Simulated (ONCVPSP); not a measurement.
# Pseudopotential generation for silicon: ONCV, LDA (Perdew-Wang 92)

Do these settings give a usable potential? It is generated, then checked for transferability, scattering, ghosts and hardness.

The numbers are computed with ONCVPSP 4.0.1 (LDA (Perdew-Wang 92), scalar-relativistic, spin-unpolarised reference atom).

### 1 Starting point

The settings as typed:

* element: silicon (Si, Z = 14)
* type: optimised norm-conserving Vanderbilt (ONCV)
* frozen core: [Ne]
* valence charge: 4
* reference configuration: 3s2 3p2
* partial waves: 3s: rc 1.40 bohr, ncon 4, nbas 8, qcut 4.7 1/bohr, 2 projectors, debl 0.4 Ha; 3p: rc 2.20 bohr, ncon 3, nbas 7, qcut 3.5 1/bohr, 2 projectors, debl 1.1 Ha; d scattering state at 0.12 Ha: rc 1.75 bohr, ncon 4, nbas 7, qcut 5 1/bohr, 1 projector
* local potential: polynomial inside 1.30 bohr (lpopt 5, dvloc0 0 Ha)
* core correction: Teter function, fcfact 3.5, rcfact 1.6

An earlier all-electron run gives the scale for the radii.

All-electron outer shells of the reference configuration (LDA (PZ), scalar-relativistic, ld1.x):

```tsv
shell	level (eV)	outermost node (bohr)	outermost maximum (bohr)
2s	-138.73	0.15	0.45
2p	-95.60	–	0.39
3s	-10.88	0.72	1.77
3p	-4.17	0.72	2.14
```

### 2 Generation

Contents of Si.dat:

```
# ATOM AND REFERENCE CONFIGURATION
# atsym  z   nc   nv     iexc    psfile
  Si 14.00    3    2  -001012      upf
#
#   n    l    f
    1    0    2.00
    2    0    2.00
    2    1    6.00
    3    0    2.00
    3    1    2.00
#
# PSEUDOPOTENTIAL AND OPTIMIZATION
# lmax
    2
#
#   l,   rc,      ep,       ncon, nbas, qcut
    0    1.40    0.00    4    8    4.70
    1    2.20    0.00    3    7    3.50
    2    1.75    0.12    4    7    5.00
#
# LOCAL POTENTIAL
# lloc, lpopt,  rc(5),   dvloc0
    4    5    1.30    0.00
#
# VANDERBILT-KLEINMAN-BYLANDER PROJECTORs
# l, nproj, debl
    0    2    0.40
    1    2    1.10
    2    1    1.50
#
# MODEL CORE CHARGE
# icmod, fcfact, rcfact
    3    3.50    1.60
#
# LOG DERIVATIVE ANALYSIS
# epsh1, epsh2, depsh
   -2.00    5.00    0.02
#
# OUTPUT GRID
# rlmax, drl
    6.00    0.01
#
# TEST CONFIGURATIONS
# ncnf
    4
# nvcnf
#   n    l    f
    2
    3    0    2.00
    3    1    1.00
#
    2
    3    0    2.00
    3    1    0.00
#
    2
    3    0    1.00
    3    1    0.00
#
    2
    3    0    2.00
    3    1    1.50
#
```

On the command line:

```sh
oncvpsp.x < Si.dat > Si.out
```

Output in Si.out (without the consistency checks and plot data):

```text
ONCVPSP  (Optimized Norm-Conservinng Vanderbilt PSeudopotential)
scalar-relativistic version 4.0.1

#   n    l    f        energy (Ha)
    1    0    2.00    -6.5357271E+01
    2    0    2.00    -5.0987344E+00
    2    1    6.00    -3.5135690E+00
    3    0    2.00    -3.9979966E-01
    3    1    2.00    -1.5298098E-01

Reference configufation results
  iterations    24
  all-electron total energy (Ha)   -2.88821565D+02

Begin loop to  construct optimized pseudo wave functions
and semi-local pseudopoentials for all angular momenta

   Wellstate for l =  0  n =  4
     eigenvalue =   0.0002
     asymptotic potential =   0.5002
     half-point radius = 23.1104

Calculating optimized projector #   1

 for l=   0

    Fraction of norm inside rc  0.172444
    Optimizing pswf for qcut=   4.70 a_B^-1,  ecut=  11.04 Ha
    Residual kinetic energy error=  6.17D-04 Ha

    Energy error per electron        Cutoff
         Ha          eV             Ha
         0.01000     0.27211        5.04
         0.00100     0.02721        8.21
         0.00010     0.00272       78.31
         0.00001     0.00027       95.30

Calculating optimized projector #   2

 for l=   0

    Fraction of norm inside rc  0.019019
    Optimizing pswf for qcut=   4.70 a_B^-1,  ecut=  11.04 Ha
    Residual kinetic energy error=  5.93D-05 Ha

    Energy error per electron        Cutoff
         Ha          eV             Ha
         0.01000     0.27211        2.01
         0.00100     0.02721        6.36
         0.00010     0.00272        9.88
         0.00001     0.00027      102.90

   Wellstate for l =  1  n =  4
     eigenvalue =   0.9470
     asymptotic potential =   1.4470
     half-point radius =  3.6266

Calculating optimized projector #   1

 for l=   1

    Fraction of norm inside rc  0.360478
    Optimizing pswf for qcut=   3.49 a_B^-1,  ecut=   6.11 Ha
    Residual kinetic energy error=  1.62D-05 Ha

    Energy error per electron        Cutoff
         Ha          eV             Ha
         0.01000     0.27211        2.15
         0.00100     0.02721        3.24
         0.00010     0.00272        4.21
         0.00001     0.00027       11.59

Calculating optimized projector #   2

 for l=   1

    Fraction of norm inside rc  0.278545
    Optimizing pswf for qcut=   3.49 a_B^-1,  ecut=   6.11 Ha
    Residual kinetic energy error=  1.03D-04 Ha

    Energy error per electron        Cutoff
         Ha          eV             Ha
         0.01000     0.27211        3.32
         0.00100     0.02721        4.05
         0.00010     0.00272        6.17
         0.00001     0.00027        9.98

   Wellstate for l =  2  n =  3
     eigenvalue =   0.1200
     asymptotic potential =   0.6200
     half-point radius =  9.1006

Calculating optimized projector #   1

 for l=   2

    Fraction of norm inside rc  0.046862
    Optimizing pswf for qcut=   5.01 a_B^-1,  ecut=  12.53 Ha
    Residual kinetic energy error=  2.76D-04 Ha

    Energy error per electron        Cutoff
         Ha          eV             Ha
         0.01000     0.27211        4.50
         0.00100     0.02721        9.71
         0.00010     0.00272       20.97
         0.00001     0.00027       50.59

Construct Vanderbilt / Kleinmman-Bylander projectors

B matrix Hermiticity error, ll=   0
   1   2    5.7812E-06

  Orthonormal projector coefficients -1.9753E+01  3.3979E+00

B matrix Hermiticity error, ll=   1
   1   2    4.4555E-05

  Orthonormal projector coefficients  2.4207E+00  2.6689E-01

Model core correction analysis
  based on d2Exc/dn_idn_j

d2excae - all-electron derivatives

   -3.435630D-02   -2.709418D-02
   -2.709553D-02   -2.627966D-02

d2excps - pseudofunction derivatives with no core correction

   -3.976901D-02   -3.005769D-02
   -3.006088D-02   -2.785532D-02

rms 2nd derivative error    3.512688E-03

rmatch, rhocmatch    1.1982    0.6823

Teter function model core charge with specified parameters

d2excps - pseudofunction derivatives with core correction

   -3.313257D-02   -2.631583D-02
   -2.631630D-02   -2.571167D-02

rms 2nd derivative error    8.707960E-04

Pseudoatom total energy   -3.810309

Diagnostic tests using Vanderbilt-Kleinman-Bylander pseudopotentials
  1 or more projectors used as specified by nproj input data

   l    rcore       rmatch      e in        delta e   norm test  slope test

   0   1.4082179   1.4509745  -0.3997997   0.0000005   1.0000274   1.0000196
   0   1.4082179   1.4509745   0.0002003   0.0000080   1.0001092   1.0001092

   1   2.2055577   2.2725232  -0.1529810   0.0000081   1.0000288   1.0004650
   1   2.2055577   2.2725232   0.9470190   0.0000015   1.0001126   1.0001126

   2   1.7570946   1.8104438   0.1200000   0.0000058   1.0000015   1.0000015

 Testing for bound ghosts
   n   l    E NL Schr. Eq   E Basis Diag.   E Cutoff

       0                       -4.288038    130.88  WARNING - GHOST(-)
   1   0       -0.399799       -0.366667    130.88

   2   1       -0.152973       -0.146491     45.41

 Testing for highly-localized positive-energy ghosts
       l    <radius>/rc     E Basis Diag.   E Cutoff

Test configuration 0

   n   l     f        eae           eps        diff
   1   0  2.0000  -65.35727083
   2   0  2.0000   -5.09873440
   2   1  6.0000   -3.51356899
   3   0  2.0000   -0.39979966   -0.39979918    4.72D-07
   3   1  2.0000   -0.15298098   -0.15297290    8.08D-06

    Total energies and differences
      AE_ref= -2.88821565D+02  AE_tst= -2.88821565D+02  dif=  0.00D+00
      PS_ref= -3.81030863D+00  PS_tst= -3.81030863D+00  dif=  4.44D-16
      PSP excitation error= -4.44D-16

Test configuration 1

   n   l     f        eae           eps        diff
   1   0  2.0000  -65.71359614
   2   0  2.0000   -5.44802722
   2   1  6.0000   -3.86347150
   3   0  2.0000   -0.70200597   -0.70232382   -3.18D-04
   3   1  1.0000   -0.43168027   -0.43191610   -2.36D-04

    Total energies and differences
      AE_ref= -2.88821565D+02  AE_tst= -2.88534085D+02  dif=  2.87D-01
      PS_ref= -3.81030863D+00  PS_tst= -3.52273720D+00  dif=  2.88D-01
      PSP excitation error= -9.15D-05

Test configuration 2

   n   l     f        eae           eps        diff
   1   0  2.0000  -66.16404174
   2   0  2.0000   -5.88265798
   2   1  6.0000   -4.29934030
   3   0  2.0000   -1.05319112   -1.05471155   -1.52D-03

    Total energies and differences
      AE_ref= -2.88821565D+02  AE_tst= -2.87942142D+02  dif=  8.79D-01
      PS_ref= -3.81030863D+00  PS_tst= -2.93011156D+00  dif=  8.80D-01
      PSP excitation error= -7.74D-04

Test configuration 3

   n   l     f        eae           eps        diff
   1   0  2.0000  -66.74319790
   2   0  2.0000   -6.43666669
   2   1  6.0000   -4.85429247
   3   0  1.0000   -1.45855800   -1.46428450   -5.73D-03

    Total energies and differences
      AE_ref= -2.88821565D+02  AE_tst= -2.86687571D+02  dif=  2.13D+00
      PS_ref= -3.81030863D+00  PS_tst= -1.67230837D+00  dif=  2.14D+00
      PSP excitation error= -4.01D-03

Test configuration 4

   n   l     f        eae           eps        diff
   1   0  2.0000  -65.52264547
   2   0  2.0000   -5.26156034
   2   1  6.0000   -3.67662857
   3   0  2.0000   -0.54350180   -0.54359676   -9.50D-05
   3   1  1.5000   -0.28508832   -0.28514741   -5.91D-05

    Total energies and differences
      AE_ref= -2.88821565D+02  AE_tst= -2.88712723D+02  dif=  1.09D-01
      PS_ref= -3.81030863D+00  PS_tst= -3.70145173D+00  dif=  1.09D-01
      PSP excitation error= -1.49D-05
```

Run time: 4.5 s. Hardware: 1 thread of AMD EPYC 7R43, shared host.

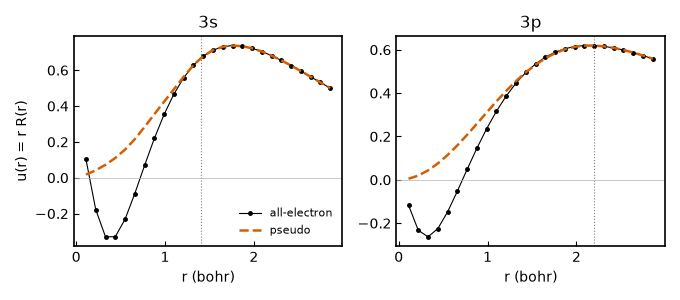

All-electron and pseudo partial waves (3s, 3p), with the matching radii dotted. The curves join 26 sampled radii.

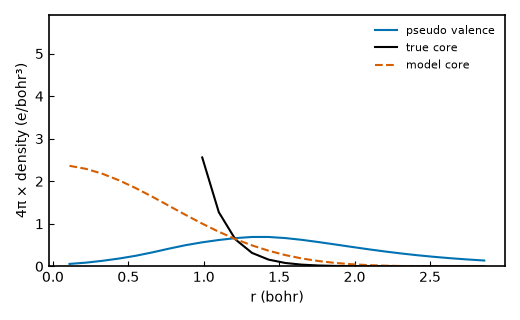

Valence density, true core and model core. The true core is left out near the nucleus, where the program caps it.

### 3 Transferability, from the output's test configurations

Energies count from the reference configuration 3s2 3p2; the error is all-electron less pseudo.

| valence configuration | charge | ΔE all-electron (eV) | error AE − PS (meV) |
| --- | --- | --- | --- |
| 3s2 3p1 | +1 | 7.823 | -2.5 |
| 3s2 3p0 | +2 | 23.930 | -21 |
| 3s1 3p0 | +3 | 58.069 | -109 |
| 3s2 3p1.5 | +0.5 | 2.962 | -0.4 |

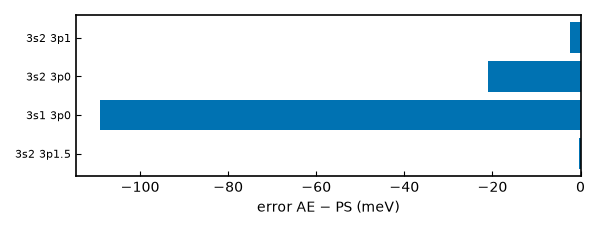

Error of the potential in each test configuration.

### 4 Scattering by logarithmic derivatives

Taken from the files of the generation run. The phase is arctan(r·R′/R) of the radial function R, unwrapped, with energies in Ha. A pole is an energy at which the radial function vanishes at the test radius. The pseudo phase is shifted by a multiple of π to meet the all-electron one at the reference energy. Levels narrower than the energy grid can be missing from the poles. The last column is the largest difference on the grid between −0.5 and +0.5 Ha.

```tsv
channel	radius (bohr)	reference (Ha)	poles AE	poles PS	window around the reference with phases within 0.05 rad (Ha)	largest difference near zero (rad)
s	1.43	-0.40	4.44	4.53	the whole range	0.000
p	2.23	-0.15	0.95	0.95, 4.83	below 2.4	0.000
d	1.78	0.12	2.32	2.43	below 3.1	0.001
```

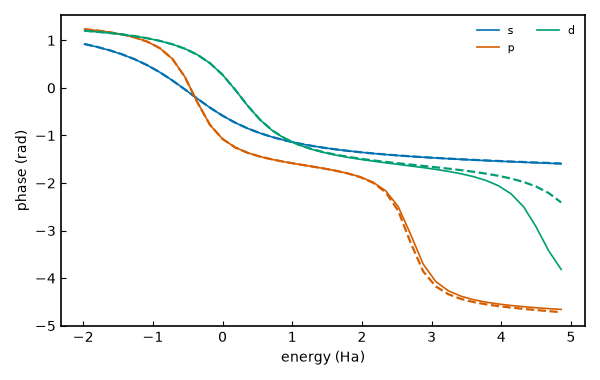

All-electron (solid) and pseudo (dashed) phases against energy.

### 5 Convergence and ghost test

From the same output: the cutoffs (Ha) at which the residual kinetic energy of the hardest occupied pseudo-wave falls to 1 and 0.1 mHa per electron are 8.2 Ha and 78 Ha.

The program's own ghost test: GHOST(-) flagged for s at -116.7 eV; no localised positive-energy state flagged.

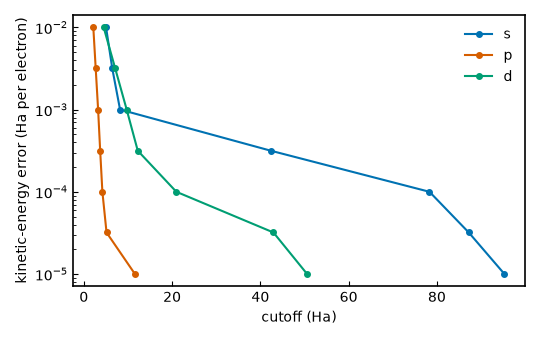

Convergence profile of the first projector's wave in each channel.

### 6 Results

| quantity | value |
| --- | --- |
| cutoffs for 1 and 0.1 mHa per electron, occupied waves | 8.2 Ha and 78 Ha |
| bound ghosts | s at -116.68 eV |
| GHOST(+) flags | none at low energy |
| largest test error (AE − PS) | -109 meV, for 3s1 3p0 |
| largest phase difference near zero energy, channels read | 0.001 rad |
| rms error of d²Exc/dn², without and with the model core | 3.51 and 0.87 mHa |

**Reading.** A bound ghost (s) makes it unfit for use: electrons can fall into a state that the atom doesn't have. By total energies transferability is fair for so large an energy: the largest error is 109 meV on 58.1 eV, for 3s1 3p0. That test lies far up in energy; among those under 40 eV, nearer to bonding, the largest error is 21 meV. By its cutoff, 8.2 Ha for the looser tolerance, it is soft on the atom at that tolerance. The tighter tolerance needs 78 Ha, and converged work needs a cutoff nearer that. At the looser tolerance the 3s wave is the slowest; 3p needs 3 Ha. That counts occupied waves only; other projectors can need more. Near zero energy the phases of the channels with partial waves agree within 0.001 rad. All of this concerns the isolated atom, not yet a solid.
